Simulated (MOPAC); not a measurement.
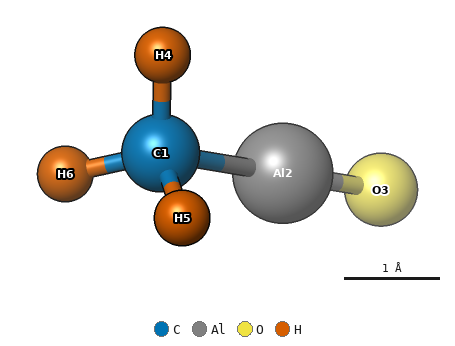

**Figure 1.** The input geometry (ball-and-stick view, seen at a tilt; atoms are numbered from 1 in the order of the input). Sticks mark near contacts.

# Frequency calculation, with input and output: CH$_{3}$AlO (part 1 of 2)

CH$_{3}$AlO, computed with PM6-DH+, closed shell, dispersion DH+ (MOPAC 23.2.5).

The geometry was optimised with PM6-DH+.

Input file (calc.mop)
```
PM6-DH+ FORCE THERMO CHARGE=0 AUX(PRECISION=9) THREADS=1
CH3AlO frequencies
[CH3][Al]=[O]
C -0.391124 1 0.467812 1 -0.303074 1
Al 0.698516 1 -0.847466 1 0.546159 1
O 1.575336 1 -1.907003 1 1.229434 1
H 0.099012 1 1.447502 1 -0.256611 1
H -1.362952 1 0.531497 1 0.200602 1
H -0.551759 1 0.199526 1 -1.353973 1
```

Launched with:
```bash
mopac calc.mop
```

Log
```
MOPAC v23.2.5
PM6-DH+ CALCULATION RESULTS

 *  PM6-DH+    - CORRECT DISPERSION AND HYDROGEN BOND TERMS USING PM6-DH+
 *
 *
 *
 *                 CHARGE ON SYSTEM = 0
 *
 *
 *
 *  FORCE      - FORCE CALCULATION SPECIFIED
 *  THREADS=1  - MULTI-THREADING NOT USED
 *  AUX        - OUTPUT AUXILIARY INFORMATION
 *  THERMO     - THERMODYNAMIC QUANTITIES TO BE CALCULATED
PM6-DH+ FORCE THERMO CHARGE=0 AUX(PRECISION=9) THREADS=1
 CH3AlO frequencies
 [CH3][Al]=[O]
   ATOM   CHEMICAL          X               Y               Z
  NUMBER   SYMBOL      (ANGSTROMS)     (ANGSTROMS)     (ANGSTROMS)

     1       C         -0.39112400  *   0.46781200  *  -0.30307400  *
     2      Al          0.69851600  *  -0.84746600  *   0.54615900  *
     3       O          1.57533600  *  -1.90700300  *   1.22943400  *
     4       H          0.09901200  *   1.44750200  *  -0.25661100  *
     5       H         -1.36295200  *   0.53149700  *   0.20060200  *
     6       H         -0.55175900  *   0.19952600  *  -1.35397300  *

          CARTESIAN COORDINATES

    NO.       ATOM           X           Y           Z

     1         C         -0.3911      0.4678     -0.3031
     2        Al          0.6985     -0.8475      0.5462
     3         O          1.5753     -1.9070      1.2294
     4         H          0.0990      1.4475     -0.2566
     5         H         -1.3630      0.5315      0.2006
     6         H         -0.5518      0.1995     -1.3540

 "Third-Generation Hydrogen-Bonding Corrections for Semiempirical QM Methods and Force Fields"

           Empirical Formula: C H3 O Al  =     6 atoms

      MOLECULAR POINT GROUP   :   C3v

      RHF CALCULATION, NO. OF DOUBLY OCCUPIED LEVELS = 8

          *********************************************
          *                                           *
          *                 WARNING                   *
          *                                           *
          *********************************************

          Dispersion parameters missing for Aluminum

          *********************************************
          *                                           *
          *              END OF WARNING               *
          *                                           *
          *********************************************

          HEAT OF FORMATION =     -44.687206 KCALS/MOLE

          CARTESIAN COORDINATE DERIVATIVES

   NUMBER  ATOM         X            Y            Z

     1       C     -0.002505     0.009353    -0.002887
     2      Al     -0.018633    -0.034352     0.006004
     3       O      0.027959     0.021087    -0.000688
     4       H     -0.003503    -0.004480     0.008960
     5       H     -0.007984     0.011986    -0.002563
     6       H      0.004669    -0.003594    -0.008825

 DIPOLE           X         Y         Z       TOTAL
 POINT-CHG.    -4.309    -0.002     0.000     4.309
 HYBRID        -0.560    -0.001     0.000     0.560
 SUM           -4.870    -0.003     0.000     4.870

          GRADIENT NORM =   0.05772

          MOLECULAR WEIGHT =   58.02

          ROTATIONAL CONSTANTS IN CM(-1)

          A =    5.25103111   B =    0.17146744   C =    0.17146693

           PRINCIPAL MOMENTS OF INERTIA IN UNITS OF 10**(-40)*GRAM-CM**2

          A =        5.3309   B =      163.2540   C =      163.2545

          ORIENTATION OF MOLECULE IN FORCE CALCULATION

    NO.       ATOM         X         Y         Z

     1          C      -1.8171   -0.0002   -0.0000
     2         Al       0.0903   -0.0002   -0.0000
     3          O       1.6260    0.0006   -0.0000
     4          H      -2.1920   -0.9705    0.3468
     5          H      -2.1920    0.1848   -1.0136
     6          H      -2.1918    0.7852    0.6670

    FIRST DERIVATIVES WILL BE USED IN THE CALCULATION OF SECOND DERIVATIVES

          ESTIMATED TIME TO COMPLETE CALCULATION =        0.00 SECONDS

    FOR POINT-GROUP C3v  THERE ARE   6 UNIQUE SYMMETRY FUNCTIONS.

 STEP:   1 TIME =     0.01 SECS, INTEGRAL =      0.01 TIME LEFT: 172799.99
 STEP:   2 TIME =     0.00 SECS, INTEGRAL =      0.01 TIME LEFT: 172799.99
 STEP:   3 TIME =     0.00 SECS, INTEGRAL =      0.01 TIME LEFT: 172799.99
 STEP:   4 TIME =     0.01 SECS, INTEGRAL =      0.02 TIME LEFT: 172799.98
 STEP:   5 TIME =     0.00 SECS, INTEGRAL =      0.02 TIME LEFT: 172799.98
 STEP:   6 TIME =     0.00 SECS, INTEGRAL =      0.02 TIME LEFT: 172799.98
 STEP:   7 TIME =     0.01 SECS, INTEGRAL =      0.02 TIME LEFT: 172799.98
 STEP:   8 TIME =     0.00 SECS, INTEGRAL =      0.02 TIME LEFT: 172799.98
 STEP:   9 TIME =     0.01 SECS, INTEGRAL =      0.03 TIME LEFT: 172799.97
 STEP:  10 TIME =     0.00 SECS, INTEGRAL =      0.03 TIME LEFT: 172799.97
 STEP:  11 TIME =     0.00 SECS, INTEGRAL =      0.03 TIME LEFT: 172799.97
 STEP:  12 TIME =     0.01 SECS, INTEGRAL =      0.04 TIME LEFT: 172799.96
 STEP:  13                       INTEGRAL =      0.04 TIME LEFT: 172799.96
 STEP:  14                       INTEGRAL =      0.04 TIME LEFT: 172799.96
 STEP:  15                       INTEGRAL =      0.04 TIME LEFT: 172799.96
 STEP:  16                       INTEGRAL =      0.04 TIME LEFT: 172799.96
 STEP:  17                       INTEGRAL =      0.04 TIME LEFT: 172799.96
 STEP:  18                       INTEGRAL =      0.04 TIME LEFT: 172799.96

(To convert to Hartree/Bohr^2, multiply by (10^(-21) x N x a0^2)/(4.184 x 627.51) =  0.0642)

           FORCE MATRIX IN MILLIDYNES/ANGSTROM

                  C  1      Al  2       O  3       H  4       H  5       H  6
 ------------------------------------------------------------------------------
     C    1  10.732739
    Al    2   3.910152  15.227943
     O    3   0.373664  10.307484  10.598923
     H    4   3.551222   0.584510   0.056615   4.248947
     H    5   3.551173   0.584664   0.056644   0.438672   4.248947
     H    6   3.551036   0.584816   0.056647   0.438914   0.438672   4.248947

          HEAT OF FORMATION =     -44.687206 KCALS/MOLE

          ZERO POINT ENERGY      23.708 KCAL/MOL

           NORMAL COORDINATE ANALYSIS (Total motion = 1 Angstrom)

   Root No.       1         2         3         4         5         6         7         8

                 1 E       1 E       1 A1      2 E       2 E       3 E       3 E       2 A1

                 243.7     243.7     850.0     931.1     931.1    1241.6    1241.6    1308.2

           1   -0.0000    0.0000    0.1959   -0.0000   -0.0000    0.0000    0.0000   -0.0689
           2    0.0004   -0.0909    0.0000    0.0062    0.0698   -0.0194   -0.0393   -0.0000
           3   -0.0909   -0.0004   -0.0000    0.0699   -0.0062   -0.0388    0.0196   -0.0000
           4    0.0000   -0.0000   -0.0463    0.0000    0.0000    0.0000    0.0000   -0.0133
           5   -0.0007    0.1434   -0.0000   -0.0019   -0.0218   -0.0003   -0.0005   -0.0000
           6    0.1433    0.0007    0.0000   -0.0219    0.0019   -0.0005    0.0003    0.0000
           7   -0.0000    0.0000   -0.1096   -0.0000   -0.0000    0.0000    0.0000    0.0226
           8    0.0007   -0.1426   -0.0000    0.0006    0.0062   -0.0001   -0.0001    0.0000
           9   -0.1425   -0.0007    0.0000    0.0062   -0.0005   -0.0001    0.0001    0.0000
          10   -0.0633    0.1743    0.2150   -0.1068    0.4078    0.0181    0.1536    0.2728
          11    0.0005   -0.1637   -0.0199   -0.0094   -0.1162    0.1363   -0.0907   -0.1139
          12   -0.1644   -0.0009    0.0071   -0.1140    0.0110    0.4080   -0.0230    0.0407
          13    0.1825   -0.0323    0.2150    0.4070   -0.1115    0.1221   -0.0928    0.2728
          14    0.0014   -0.1640    0.0038   -0.0095   -0.1139    0.2665    0.3372    0.0218
          15   -0.1635   -0.0008   -0.0208   -0.1166    0.0108   -0.0144    0.1090   -0.1190
          16   -0.1192   -0.1420    0.2150   -0.3002   -0.2962   -0.1403   -0.0609    0.2727
          17    0.0005   -0.1639    0.0162   -0.0116   -0.1153   -0.1644    0.2375    0.0923
          18   -0.1633   -0.0007    0.0137   -0.1152    0.0088    0.0840   -0.3276    0.0783

   Root No.       9        10        11        12

                 3 A1      4 E       4 E       4 A1

                1391.9    2705.2    2705.2    2790.6

           1    0.1366   -0.0000    0.0000   -0.0230
           2   -0.0000    0.0048   -0.0544   -0.0000
           3   -0.0000   -0.0500   -0.0052   -0.0000
           4   -0.2415   -0.0000    0.0000   -0.0027
           5   -0.0001    0.0001   -0.0009   -0.0000
           6    0.0000   -0.0008   -0.0001    0.0000
           7    0.3212   -0.0000    0.0000    0.0009
           8    0.0001    0.0000   -0.0001    0.0000
           9   -0.0000   -0.0001   -0.0000    0.0000
          10   -0.0877   -0.0767    0.1779    0.1106
          11    0.0456   -0.1834    0.4037    0.2872
          12   -0.0163    0.0414   -0.1569   -0.1026
          13   -0.0877    0.1801   -0.0167    0.1107
          14   -0.0088   -0.0804   -0.0197   -0.0547
          15    0.0477    0.4304   -0.0448    0.3000
          16   -0.0877   -0.1034   -0.1614    0.1107
          17   -0.0371    0.2050    0.2890   -0.2325
          18   -0.0314    0.1467    0.2658   -0.1974

           MASS-WEIGHTED COORDINATE ANALYSIS (NORMAL COORDINATES)

   Root No.       1         2         3         4         5         6         7         8

                 1 E       1 E       1 A1      2 E       2 E       3 E       3 E       2 A1

                 243.7     243.7     850.0     931.1     931.1    1241.6    1241.6    1308.2

           1   -0.0000    0.0001    0.7355   -0.0000   -0.0001    0.0000    0.0001   -0.4098
           2    0.0014   -0.2988    0.0001    0.0346    0.3918   -0.1134   -0.2271   -0.0001
           3   -0.2988   -0.0014   -0.0000    0.3918   -0.0346   -0.2271    0.1134   -0.0000
           4    0.0000   -0.0002   -0.2607    0.0000    0.0000    0.0000    0.0000   -0.1189
           5   -0.0034    0.7061   -0.0001   -0.0162   -0.1836   -0.0022   -0.0045   -0.0000
           6    0.7061    0.0034    0.0000   -0.1836    0.0162   -0.0045    0.0022    0.0000
           7   -0.0000    0.0001   -0.4748   -0.0000   -0.0000    0.0000    0.0000    0.1554
           8    0.0026   -0.5407   -0.0001    0.0036    0.0398   -0.0004   -0.0008    0.0001
           9   -0.5407   -0.0026    0.0000    0.0398   -0.0036   -0.0008    0.0004    0.0000
          10   -0.0603    0.1659    0.2338   -0.1732    0.6628    0.0308    0.2571    0.4702
          11    0.0005   -0.1558   -0.0217   -0.0153   -0.1889    0.2311   -0.1518   -0.1963
          12   -0.1566   -0.0008    0.0078   -0.1851    0.0179    0.6919   -0.0385    0.0702
          13    0.1738   -0.0307    0.2338    0.6606   -0.1814    0.2071   -0.1553    0.4702
          14    0.0013   -0.1561    0.0042   -0.0155   -0.1851    0.4520    0.5644    0.0375
          15   -0.1557   -0.0008   -0.0227   -0.1892    0.0176   -0.0244    0.1824   -0.2052
          16   -0.1135   -0.1351    0.2338   -0.4874   -0.4813   -0.2380   -0.1019    0.4702
          17    0.0004   -0.1560    0.0176   -0.0189   -0.1874   -0.2788    0.3975    0.1591
          18   -0.1555   -0.0006    0.0149   -0.1870    0.0143    0.1425   -0.5483    0.1350

   Root No.       9        10        11        12

                 3 A1      4 E       4 E       4 A1

                1391.9    2705.2    2705.2    2790.6

           1    0.2539   -0.0000    0.0001   -0.1399
           2   -0.0001    0.0270   -0.2837   -0.0001
           3   -0.0000   -0.2836   -0.0269   -0.0000
           4   -0.6725   -0.0000    0.0000   -0.0246
           5   -0.0001    0.0007   -0.0069   -0.0000
           6    0.0000   -0.0069   -0.0007    0.0000
           7    0.6889   -0.0000    0.0000    0.0065
           8    0.0003    0.0001   -0.0006    0.0000
           9   -0.0000   -0.0006   -0.0001    0.0000
          10   -0.0472   -0.1261    0.2690    0.1948
          11    0.0246   -0.3017    0.6102    0.5059
          12   -0.0088    0.0681   -0.2372   -0.1808
          13   -0.0472    0.2962   -0.0252    0.1949
          14   -0.0047   -0.1323   -0.0298   -0.0964
          15    0.0257    0.7079   -0.0678    0.5285
          16   -0.0472   -0.1700   -0.2440    0.1950
          17   -0.0200    0.3372    0.4368   -0.4095
          18   -0.0169    0.2412    0.4017   -0.3477

          DESCRIPTION OF VIBRATIONS

 VIBRATION          2    1E          ATOM PAIR     ENERGY CONTRIBUTION    RADIAL
 FREQUENCY           243.66         C 1 -- Al2         +31.0% (147.3%)      0.0%
 TRANSITION DIPOLE   1.2907         C 1 -- H 4         +19.3% (116.2%)     69.9%
 TRAVEL (Ang.)       0.1840         C 1 -- H 6         +18.6% (114.0%)     57.4%
 REDUCED MASS        8.1775         C 1 -- H 5         +17.3% (109.9%)      5.4%
 EFFECTIVE MASS     34.5905         Al2 -- O 3         +13.8% ( 98.2%)      0.0%
 FORCE CONSTANT      0.2861

 VIBRATION          3    1A1         ATOM PAIR     ENERGY CONTRIBUTION    RADIAL
 FREQUENCY           850.00         C 1 -- Al2         +32.4% ( 99.8%)    100.0%
 TRANSITION DIPOLE   0.3081         C 1 -- H 4         +20.9% ( 80.1%)     14.8%
 TRAVEL (Ang.)       0.1333         C 1 -- H 5         +20.9% ( 80.1%)     14.8%
 REDUCED MASS        4.4624         C 1 -- H 6         +20.9% ( 80.1%)     14.8%
 EFFECTIVE MASS     13.2295
 FORCE CONSTANT      1.8996

 VIBRATION          5    2E          ATOM PAIR     ENERGY CONTRIBUTION    RADIAL
 FREQUENCY           931.06         C 1 -- H 4         +44.2% ( 85.5%)     11.8%
 TRANSITION DIPOLE   0.8467         C 1 -- H 6         +29.8% ( 70.2%)      8.6%
 TRAVEL (Ang.)       0.3410         C 1 -- H 5         +16.0% ( 51.5%)      1.9%
 REDUCED MASS        0.6227         C 1 -- Al2          +9.7% ( 40.1%)      0.0%
 EFFECTIVE MASS      3.1243
 FORCE CONSTANT      0.3180

 VIBRATION          7    3E          ATOM PAIR     ENERGY CONTRIBUTION    RADIAL
 FREQUENCY          1241.63         C 1 -- H 6         +47.1% ( 59.4%)      0.8%
 TRANSITION DIPOLE   0.6771         C 1 -- H 5         +38.0% ( 53.4%)      2.3%
 TRAVEL (Ang.)       0.3586         C 1 -- H 4         +10.2% ( 27.7%)     43.3%
 REDUCED MASS        0.4223         C 1 -- Al2          +4.6% ( 18.6%)      0.0%
 EFFECTIVE MASS      1.5363
 FORCE CONSTANT      0.3835
```

Timing: the MOPAC run behind this (6 atoms in its input) took 0.06 s (wall time) on one thread of Arm Neoverse V1. The host was shared with other jobs.
